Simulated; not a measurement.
## The 1T-PtSe2 bilayer (AA) under a gate

Wanted: Fermi level and gate voltage of the 1T-PtSe2 bilayer (AA) as it is charged.

Program: an electronic-structure code. Level of theory: plane-wave DFT, PBE-D3(BJ), built-in PAW (set soft_1); PAW set soft_1. Results are calculated unless marked as measured.

## 1. Starting point

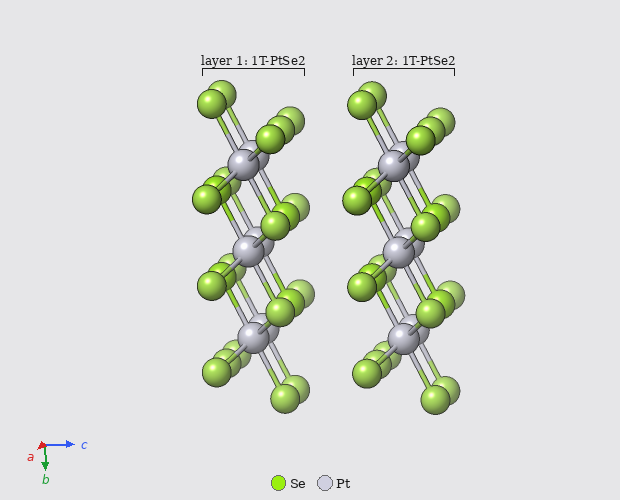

Start, viewed from the side, with the c axis across the page; selenium green, platinum light grey. 1×2×1 cells are drawn. Some periodic images of atoms are drawn too.

The cell holds 6 atoms: 4 Se and 2 Pt. Cell: a = 3.750 Å, b = 3.750 Å, c = 46.235 Å, α = 90.0°, β = 90.0°, γ = 120.0°. Regions: layer 1: 1T-PtSe2, 3 atoms (2 Se and 1 Pt); layer 2: 1T-PtSe2, 3 atoms (2 Se and 1 Pt). Vacuum lies along c.

## 2. Relaxing the slab

The starting cell is a guess, so the in-plane lattice and the atoms are relaxed first, with the slab cut off from its images along the normal.

The input, input.yaml:

```yaml
crystal:
  lattice:
    - [3.75, 0.0, 0.0]
    - [-1.875, 3.2475952642, 0.0]
    - [0.0, 0.0, 46.23543559]
  atoms:
    - { symbol: Se, position: [0.6666666667, 0.3333333333, 0.4174287482] }
    - { symbol: Pt, position: [0.0, 0.0, 0.4419523389] }
    - { symbol: Se, position: [0.3333333333, 0.6666666667, 0.4664759295] }
    - { symbol: Se, position: [0.6666666667, 0.3333333333, 0.5335240705] }
    - { symbol: Pt, position: [0.0, 0.0, 0.5580476611] }
    - { symbol: Se, position: [0.3333333333, 0.6666666667, 0.5825712518] }
  periodic: [true, true, false]
kpoints:
  mp_grid: { grid: [12, 12, 1] }
hamiltonian:
  xc: pbe
  dispersion: d3bj
  pseudopotentials: { kind: paw, paw: { folder: soft_1 } }
scf:
  occupations: { method: fermi_dirac, width: 0.05 }
  convergence: { dr2_threshold: 1.0e-09 }
relax:
  f_tol: 0.004
  max_steps: 90
  cell: {}
output:
  write_potential: true
  write_density: true
  volumetric_format: npy
```

The run is started by

```sh
dft run input.yaml --threads 4 --pin off --max-ram 16384MiB --backend cpu --events-out ev --progress --plain --runs-dir out
```

Numbers of over 12 decimals in the logs are rounded to 6 here.

The program printed:

```text
Warning: relax.cell: scf.convergence.dr2_threshold = 1e-9 eV is looser than the 1.92920717431e-10 eV advised for a relaxation that steers and ends on the stress (1e-10 eV for each atom of the cell: 6, times the square of relax.cell.stress_2d_tol = 0.05 N/m over 17.6 Å (the atoms' height at the walk's start and 5 Å past either face), 2.835e-2 GPa, over a crystal's default 0.05). What an SCF threshold leaves in a stress goes as its square root, and in the free energy as the threshold itself, and one threshold admits the most on a small cell: [figures from the program's tests cut] Set scf.convergence.dr2_threshold to 1.92920717431e-10 eV or tighter. [rest of the remark cut]
Engine: dft, x86_64-unknown-linux-gnu
Pseudopotentials: kind: paw
Pseudopotential: Se, paw, valence charge 16, recommended cutoff 420 eV (normal), soft_1/Se.paw
Pseudopotential: Pt, paw, valence charge 18, recommended cutoff 420 eV (normal), soft_1/Pt.paw
Functional definition: PBE
  parameter kappa = 0.804
  parameter beta = 0.066725
  exchange = pbe_x(kappa = kappa, mu = beta*pi^2/3)
  correlation = pbe_c(beta = beta)
Crystal: 6 atoms, lattice volume = 563.077 Å³
Basis set: ecut = 420 eV, 11087 PW (Γ), exchange–correlation on 54×54×640 points (8 copies of the dense FFT grid, shifted against one another)
Bands: 60, of which v1, the nominal top of the filled ones, is band 50 counted from 1 (49 counted from 0)
Symmetry: 12 space group operations
Space group: P-3m1 (ITA 164), of the structure as read, at distance tolerance 8.3e-5 Å
k-points: 19 of 144
Non-local potential: Se, projectors of the file, l = 0: 2, l = 1: 2, l = 2: 3, l = 3: 1
Non-local potential: Pt, projectors of the file, l = 0: 3, l = 1: 2, l = 2: 2, l = 3: 1
PAW form: soft (Blöchl's): semilocal exchange-correlation on the pseudo side does not see the compensation charge
PAW one-centre angular grid: Se, 590 points (default); XC on 64 Gauss nodes
PAW one-centre angular grid: Pt, 590 points (default); XC on 64 Gauss nodes
Initial density: superposition of atomic densities (neutral atoms: chi_scale 0, normalization atom)
Initial wavefunctions: pseudopotential atomic-orbital guess
Functional: x = pbe(κ = 0.804, μ = 0.219515), c = pbe(β = 0.066725)
SCF iter   1: F=—  HF=-46931.224715 eV  |F-HF|=—  |Δ(HF+E_count)|=         —  Δρ=3.74e-2  dr2=8.67e0  ethr=3.10e-3  ⟨swp⟩=13.7  Hψ=6298  notcnv=0  defer=7
preconditioner: auto → Resta (q_TF=auto, 2.045 Å⁻¹)  ε∞=2.1  [insulator: Δε(μ)=1.145 eV  Ē_g=9.904 eV  σ=0.050 eV  W_gap=1.00  n_scr=84 (ndim 8)  ℏωp=10.4 eV  f_vac=0.758  D(μ)=0.00/eV (n_scr^D=0)  ε∞_Penn≈2.1  vacuum switching on, ρ_ref=7.1e-3 e/Å³]
SCF iter   2: F=—  HF=-46930.489329 eV  |F-HF|=—  |Δ(HF+E_count)|=   7.35e-1  Δρ=2.08e-2  dr2=4.32e0  ethr=3.10e-3  ⟨swp⟩=4.5  Hψ=3007  notcnv=0  defer=76
preconditioner: auto → LDOS  [insulator: Δε(μ)=0.296 eV  Ē_g=10.373 eV  σ=0.050 eV  W_gap=0.88  n_scr=84 (ndim 8)  ℏωp=10.4 eV  f_vac=0.759  D(μ)=0.29/eV (n_scr^D=4)  ε∞_Penn≈2.0  β→1.0]
SCF iter   3: F=—  HF=-46929.623308 eV  |F-HF|=—  |Δ(HF+E_count)|=   8.66e-1  Δρ=5.50e-3  dr2=1.22e-1  ethr=3.10e-3  ⟨swp⟩=3.2  Hψ=2232  notcnv=0  defer=58
SCF iter   4: F=—  HF=-46929.610622 eV  |F-HF|=—  |Δ(HF+E_count)|=   1.27e-2  Δρ=1.39e-3  dr2=6.11e-2  ethr=1.22e-4  ⟨swp⟩=4.7  Hψ=2708  notcnv=0  defer=67
SCF iter   5: F=—  HF=-46929.602437 eV  |F-HF|=—  |Δ(HF+E_count)|=   8.18e-3  Δρ=6.13e-4  dr2=1.82e-2  ethr=6.11e-5  ⟨swp⟩=3.3  Hψ=1851  notcnv=0  defer=67
SCF iter   6: F=—  HF=-46929.600458 eV  |F-HF|=—  |Δ(HF+E_count)|=   1.98e-3  Δρ=2.37e-4  dr2=4.71e-4  ethr=1.82e-5  ⟨swp⟩=2.5  Hψ=1535  notcnv=0  defer=67
SCF iter   7: F=—  HF=-46929.600431 eV  |F-HF|=—  |Δ(HF+E_count)|=   2.70e-5  Δρ=5.85e-5  dr2=1.12e-4  ethr=4.71e-7  ⟨swp⟩=3.3  Hψ=2139  notcnv=0  defer=67
SCF iter   8: F=—  HF=-46929.600410 eV  |F-HF|=—  |Δ(HF+E_count)|=   2.13e-5  Δρ=1.64e-5  dr2=4.80e-6  ethr=1.12e-7  ⟨swp⟩=3.1  Hψ=1775  notcnv=0  defer=67
SCF iter   9: F=—  HF=-46929.600518 eV  |F-HF|=—  |Δ(HF+E_count)|=   1.07e-4  Δρ=4.55e-6  dr2=2.51e-7  ethr=4.80e-9  ⟨swp⟩=3.2  Hψ=2023  notcnv=0  defer=67
SCF iter  10: F=—  HF=-46929.600518 eV  |F-HF|=—  |Δ(HF+E_count)|=   1.96e-8  Δρ=1.00e-6  dr2=5.92e-9  ethr=2.51e-10  ⟨swp⟩=4.0  Hψ=2525  notcnv=0  defer=67
SCF iter  11: F=-46929.600518 eV  HF=-46929.600518 eV  |F-HF|=1.65e-9  |Δ(HF+E_count)|=   1.62e-9  Δρ=3.44e-7  dr2=8.97e-10  ethr=1.00e-12  ⟨swp⟩=13.1  Hψ=9174  notcnv=0
SCF 1 converged in 11 iterations: F = -46929.600518 eV  dr2 = 8.97e-10
  greatest PAW one-centre occupation: 1.000 electrons in one spin orbital (limit 2), on the Pt atom at site 4 (counted from 0), in its partial waves of l = 0
relax step   1: F+E_penalty+E_count = -46929.60051767 eV  Δ(F+E_penalty+E_count) = +0.000e0 eV  max|allowed force component| = 2.160e0 eV/Å  Δτ_max = 0.0000 Å  P = +10.863 N/m  Ω = 563.077 Å³  fix = [c, alpha, beta]  reactions: c +0.000 N/m  (11 SCF iters, accepted)
Crystal: 6 atoms, lattice volume = 566.121 Å³
Basis set: ecut = 420 eV, 11111 PW (Γ), exchange–correlation on 54×54×640 points (8 copies of the dense FFT grid, shifted against one another)
Initial density: handed on by an earlier stage of this run
Initial wavefunctions: those handed on with the density
iter 1 solved again at ethr=1.25e-4 eV; its pass at ethr=3.10e-3 eV (dr2=1.25e-1 eV) is discarded
SCF iter   1: F=—  HF=-46930.312033 eV  |F-HF|=—  |Δ(HF+E_count)|=         —  Δρ=6.10e-3  dr2=1.27e-1  ethr=1.25e-4  ⟨swp⟩=3.9  Hψ=6356  notcnv=0
preconditioner: auto → LDOS  [insulator: Δε(μ)=0.376 eV  Ē_g=9.424 eV  σ=0.050 eV  W_gap=0.95  n_scr=84 (ndim 8)  ℏωp=10.4 eV  f_vac=0.753  D(μ)=0.10/eV (n_scr^D=2)  ε∞_Penn≈2.2  β→1.0]
SCF iter   2: F=—  HF=-46930.346143 eV  |F-HF|=—  |Δ(HF+E_count)|=   3.41e-2  Δρ=4.13e-3  dr2=2.81e-1  ethr=1.25e-4  ⟨swp⟩=4.8  Hψ=2964  notcnv=0  defer=4
preconditioner: auto → Resta (q_TF=auto, 2.044 Å⁻¹)  ε∞=2.2  [insulator: Δε(μ)=0.536 eV  Ē_g=9.336 eV  σ=0.050 eV  W_gap=0.99  n_scr=84 (ndim 8)  ℏωp=10.4 eV  f_vac=0.754  D(μ)=0.02/eV (n_scr^D=0)  ε∞_Penn≈2.2  vacuum switching on, ρ_ref=6.3e-3 e/Å³  β→0.5]
SCF iter   3: F=—  HF=-46930.294002 eV  |F-HF|=—  |Δ(HF+E_count)|=   5.21e-2  Δρ=1.68e-3  dr2=3.16e-2  ethr=1.25e-4  ⟨swp⟩=5.1  Hψ=2783  notcnv=0  defer=49
SCF iter   4: F=—  HF=-46930.292862 eV  |F-HF|=—  |Δ(HF+E_count)|=   1.14e-3  Δρ=8.08e-4  dr2=1.60e-2  ethr=3.16e-5  ⟨swp⟩=2.5  Hψ=1454  notcnv=0  defer=55
SCF iter   5: F=—  HF=-46930.291824 eV  |F-HF|=—  |Δ(HF+E_count)|=   1.04e-3  Δρ=3.40e-4  dr2=4.15e-4  ethr=1.60e-5  ⟨swp⟩=2.1  Hψ=1312  notcnv=0  defer=55
[...]
SCF iter  11: F=-46930.347982 eV  HF=-46930.347982 eV  |F-HF|=2.09e-9  |Δ(HF+E_count)|=   3.23e-9  Δρ=1.79e-7  dr2=1.06e-10  ethr=1.00e-12  ⟨swp⟩=12.2  Hψ=8495  notcnv=0
SCF 3 converged in 11 iterations: F = -46930.347982 eV  dr2 = 1.06e-10
relax step   3: F+E_penalty+E_count = -46930.34798216 eV  Δ(F+E_penalty+E_count) = -5.589e-2 eV  max|allowed force component| = 1.885e-1 eV/Å  Δτ_max = 0.1947 Å  P = +0.028 N/m  Ω = 556.276 Å³  energy of the carried Pulay correction = +4.752e-4 eV  fix = [c, alpha, beta]  reactions: c +0.000 N/m  (11 SCF iters, accepted)
[...]
relax step   4: F+E_penalty+E_count = -46930.35130492 eV  Δ(F+E_penalty+E_count) = -3.323e-3 eV  max|allowed force component| = 4.754e-2 eV/Å  Δτ_max = 0.0359 Å  P = -0.017 N/m  Ω = 558.357 Å³  energy of the carried Pulay correction = +3.292e-4 eV  fix = [c, alpha, beta]  reactions: c -0.000 N/m  (9 SCF iters, accepted)
[...]
relax step   5: F+E_penalty+E_count = -46930.35179077 eV  Δ(F+E_penalty+E_count) = -4.858e-4 eV  max|allowed force component| = 1.488e-2 eV/Å  Δτ_max = 0.0208 Å  P = +0.086 N/m  Ω = 558.577 Å³  energy of the carried Pulay correction = +3.138e-4 eV  fix = [c, alpha, beta]  reactions: c +0.000 N/m  (9 SCF iters, accepted)
[...]
relax step   6: F+E_penalty+E_count = -46930.35181183 eV  Δ(F+E_penalty+E_count) = -2.106e-5 eV  max|allowed force component| = 1.935e-3 eV/Å  Δτ_max = 0.0019 Å  P = +0.008 N/m  Ω = 558.668 Å³  energy of the carried Pulay correction = +3.074e-4 eV  fix = [c, alpha, beta]  reactions: c +0.000 N/m  (8 SCF iters, accepted)
Basis set: ecut = 420 eV, 10955 PW (Γ), exchange–correlation on 50×50×640 points (8 copies of the dense FFT grid, shifted against one another)
Initial wavefunctions: pseudopotential atomic-orbital guess (no wavefunctions were taken with the density)
iter 1 solved again at ethr=7.35e-7 eV; its pass at ethr=3.10e-3 eV (dr2=7.35e-4 eV) is discarded
SCF iter   1: F=—  HF=-46930.351463 eV  |F-HF|=—  |Δ(HF+E_count)|=         —  Δρ=8.06e-6  dr2=6.97e-8  ethr=7.35e-7  ⟨swp⟩=6.2  Hψ=11079  notcnv=0
eigensolver tolerance schedule: the retry pair's looser diagonalisation over-reported the residual by 10544.28 of it (diagonalisation noise at an unbounded share of the residual, at the tolerance the schedule requests for it); recorded, not acted on — ethr = c·dr2/N_el stays at c = 1.0e-1
preconditioner: auto → LDOS  [insulator: Δε(μ)=0.253 eV  Ē_g=9.585 eV  σ=0.050 eV  W_gap=0.85  n_scr=84 (ndim 8)  ℏωp=10.4 eV  f_vac=0.762  D(μ)=0.31/eV (n_scr^D=4)  ε∞_Penn≈2.2  β→1.0]
SCF iter   2: F=—  HF=-46930.351554 eV  |F-HF|=—  |Δ(HF+E_count)|=   9.10e-5  Δρ=2.13e-6  dr2=2.53e-8  ethr=6.97e-11  ⟨swp⟩=5.7  Hψ=4098  notcnv=0
SCF iter   3: F=—  HF=-46930.351554 eV  |F-HF|=—  |Δ(HF+E_count)|=   1.94e-9  Δρ=1.68e-6  dr2=4.00e-8  ethr=2.53e-11  ⟨swp⟩=3.1  Hψ=2046  notcnv=0
SCF iter   4: F=—  HF=-46930.351554 eV  |F-HF|=—  |Δ(HF+E_count)|=   3.49e-9  Δρ=2.78e-7  dr2=2.26e-9  ethr=2.53e-11  ⟨swp⟩=2.5  Hψ=1628  notcnv=0
SCF iter   5: F=—  HF=-46930.351554 eV  |F-HF|=—  |Δ(HF+E_count)|=  1.02e-10  Δρ=3.25e-7  dr2=4.07e-9  ethr=1.00e-12  ⟨swp⟩=18.9  Hψ=9140  notcnv=0
SCF iter   6: F=-46930.351554 eV  HF=-46930.351554 eV  |F-HF|=4.00e-10  |Δ(HF+E_count)|=  1.02e-10  Δρ=8.06e-8  dr2=2.74e-10  ethr=1.00e-12  ⟨swp⟩=8.4  Hψ=6847  notcnv=0
SCF 7 converged in 6 iterations: F = -46930.351554 eV  dr2 = 2.74e-10
relax step   7: F+E_penalty+E_count = -46930.35155363 eV  Δ(F+E_penalty+E_count) = +2.582e-4 eV  max|allowed force component| = 1.934e-3 eV/Å  Δτ_max = 0.0000 Å  P = +0.000 N/m  Ω = 558.668 Å³  fix = [c, alpha, beta]  reactions: c +0.000 N/m  stress off target by 2.17e-4 N/m on what of the cell is left free  SCF on the basis re-selected at this cell (its energy is not comparable with the rows above)  (6 SCF iters)
basis re-selected at this cell: Δ(F+E_penalty+E_count) = +2.582e-4 eV, ΔP = -0.007 N/m vs the last step (what re-selecting the basis moved, of the pressure what is left beyond the Pulay correction that the steps carried, after the strain that the cell walked since its last selection, with what the two solves' SCF thresholds leave and, on support functions, any second-order correction that the steps lacked; it is no measure of the basis error at this ecutwfc). The dense FFT grid was sized anew with the basis: this SCF ran on 25×25×320 points, the steps before it on 27×27×320, so part of this shift can come from that change (see relax.cell in the input reference). [rest of the remark cut]
WARN: The output density's exchange-correlation potential varies sharply where the density is thin. Do not read a vacuum level from v_tot or v_xc, or from such a field of the output density. On a cell that repeats whose density bears no net charge and no dipole along the vacuum's axis use v_es (v_loc + v_h of the components); under efield.dipole_correction with no amplitude use v_es + v_field, which holds any externa [...]
SCF converged after 6 iterations
Free energy (F): -46930.351554 eV
Harris-Foulkes:  -46930.351554 eV  (|F-HF|=4.00e-10)
Internal energy: -46930.348167 eV  (E = F + TS)
E sigma→0 (E₀):  -46930.349860 eV
Entropy (-TS):   -0.003387 eV (-0.564 meV/atom)
Fermi energy:    -4.691275 eV
--- Per-component energies (eV) ---
  E_band       = -3704.808092
  E_kinetic    = 1634.126546
  E_local      = -644740.948507  (includes V_loc(G=0)·N_el)
  E_nonlocal   = -1008.590228
  E_hartree    = 321352.633938
  E_xc         = -805.091799
  E_vxc        = -904.392226  (∫ρ·V_xc dr)
  E_paw        = -27489.068063  (= ΣΔE_a)
  E_vpaw       = -1390.264749  (= ΣTr[D̂ρ^β])
  E_aug_tail   = 0.000775  (compensation charges beyond the density's cutoff)
  E_ewald      = 304128.898538
  E_disp       = -2.309367  (pairwise vdW)
  E_smearing   = -0.003387  (= −TS)
  E_closure    = 0.000000  (closes the sum)
  Σ components = -46930.351554   (vs F -46930.351554, Δ=0.00e0)
--- Forces (eV/Å), atoms counted from 1 ---
  atom   1  Se     0.00000000     0.00000000    -0.00131264
  atom   2  Pt     0.00000000    -0.00000000     0.00193431
  atom   3  Se     0.00000000    -0.00000000    -0.00087557
  atom   4  Se     0.00000000     0.00000000     0.00087557
  atom   5  Pt     0.00000000     0.00000000    -0.00193431
  atom   6  Se     0.00000000    -0.00000000     0.00131264
  max |Σ_I F_I| component: 2.89e-18 eV/Å
--- 2D stress c σ (N/m, compression-positive) ---
        0.000217       0.000000       0.000000
       -0.000000       0.000217       0.000000
        0.000000       0.000000       0.000000
  P = ½ c Tr σ = 0.0002 N/m
--- Band table (eV; the first three rows and the last of 19) ---
  k-point 0: bands = [... 46 lower, -6.0341, -5.7145, -5.7145, -5.0672, -3.1281, -3.1281, -2.5970, -2.5970, ... 6 higher]
  k-point 1: bands = [... 46 lower, -6.0323, -5.8148, -5.7042, -4.8160, -3.5347, -3.2568, -3.0794, -2.6776, ... 6 higher]
  k-point 2: bands = [... 46 lower, -6.1131, -5.8875, -5.7534, -5.1611, -3.9768, -3.6318, -3.4824, -2.8338, ... 6 higher]
  k-point 18: bands = [... 46 lower, -6.9925, -6.9925, -6.5486, -6.5486, -4.3668, -4.3668, -3.2114, -3.2114, ... 6 higher]
  the weakly bound empty levels are not read free of the cell's end (no_gap_told)
--- Relaxed structure (6 steps of the walk, 6 accepted, 1 SCFs on fresh bases) ---
  F+E_penalty+E_count = -46930.35155363 eV   max|allowed force component| = 1.934e-3 eV/Å   (the final SCF, on the basis selected at the relaxed cell)
  cell:  # Å, volume = 558.6680 Å³
    - [3.735288, 0, 0]
    - [-1.867644, 3.234854, 0]
    - [0, 0, 46.23543559]
  atoms:
    - { symbol: Se, position: [0.666667, 0.333333, 0.418046] }
    - { symbol: Pt, position: [2.127408540908491e-18, 0, 0.446615] }
    - { symbol: Se, position: [0.333333, 0.666667, 0.474479] }
    - { symbol: Se, position: [0.666667, 0.333333, 0.525521] }
    - { symbol: Pt, position: [-2.127408540908618e-18, 0, 0.553385] }
    - { symbol: Se, position: [0.333333, 0.666667, 0.581954] }
```

Elapsed: 1.7 min, on 4 threads of AMD EPYC 7R13 (Zen 3), shared host; peak memory 1.4 GiB.

The steps of the relaxation:

```csv
step,energy less that of the first step (eV),largest force component (eV/Å),volume (Å³)
1,0.0000,2.1596,563.08
2,-0.6916,0.2306,566.12
3,-0.7475,0.1885,556.28
4,-0.7508,0.0475,558.36
5,-0.7513,0.0149,558.58
6,-0.7513,0.0019,558.67
7*,-0.7510,0.0019,558.67
```

Relaxation steps marked * repeat the geometry before them on a plane-wave basis chosen anew for their cell, so energy and pressure can jump there.

Forces are held to the 12 operations that the run works with; a distortion that breaks them can't arise in this run.

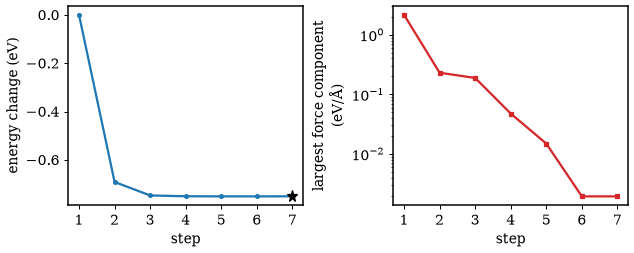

Energy and largest force along the relaxation. Stars mark steps on a basis chosen anew.

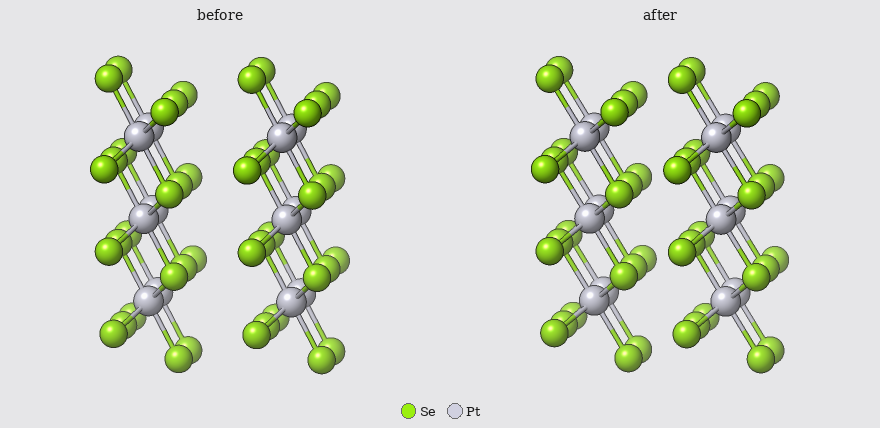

Before and after, at one scale.

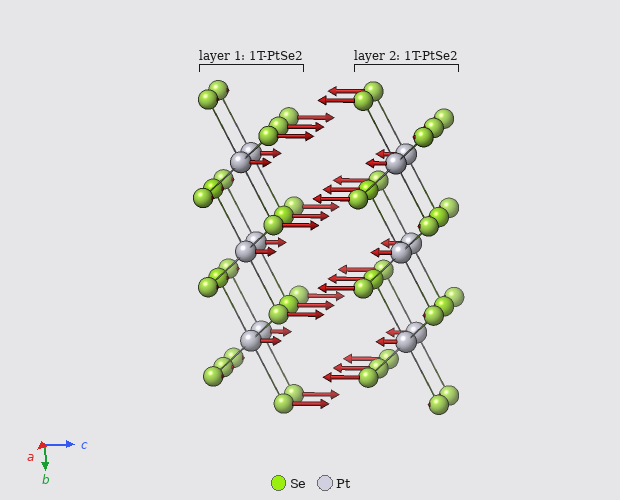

Displacements in the relaxation, exaggerated, measured against the changing cell; the longest in the cell stands for 0.37 Å. 1×2×1 cells are drawn. Some periodic images of atoms are drawn too.

```csv
cell as run,before,after,change
a (Å),3.750,3.735,-0.4 %
b (Å),3.750,3.735,-0.4 %
```

The atoms that moved most (Å, along periodic axes as changes of fractional coordinates times the final cell, across vacuum about the mean position):

```csv
atom,dx,dy,dz,length
Se3,0.000,0.000,0.370,0.370
Se4,0.000,0.000,-0.370,0.370
Pt5,0.000,0.000,-0.216,0.216
Pt2,0.000,0.000,0.216,0.216
Se1,0.000,0.000,0.029,0.029
Se6,0.000,0.000,-0.029,0.029
```

Final coordinates:

```xyz
6
Lattice="3.7353 0.0000 0.0000 -1.8676 3.2349 0.0000 0.0000 0.0000 46.2354" Properties=species:S:1:pos:R:3
Se    1.8676    1.0783   19.3285
Pt    0.0000    0.0000   20.6494
Se    0.0000    2.1566   21.9377
Se    1.8676    1.0783   24.2977
Pt    0.0000    0.0000   25.5860
Se    0.0000    2.1566   26.9069
```

Numbers from this step:

```
energy at zero smearing : -46930.3499 eV
```

The lattice constant a goes from 3.750 to 3.735 Å.

(Continued in part 2 of 3.)

[Logs are printed without paths, hosts, clocks, repeated set-up lines and the standing remarks that a program may print on its own settings, such as how far it seeks lower states.]

[Hosts, paths, dates, database ids (printed as entryN), source tags and the programs' standing remarks are cut or masked in the printed files.]

[Maps of the electrostatic potential energy from the program leave out the sawtooth potential of an applied field or a dipole correction, so their vacuum need not be flat; planar profiles and work functions include it.]
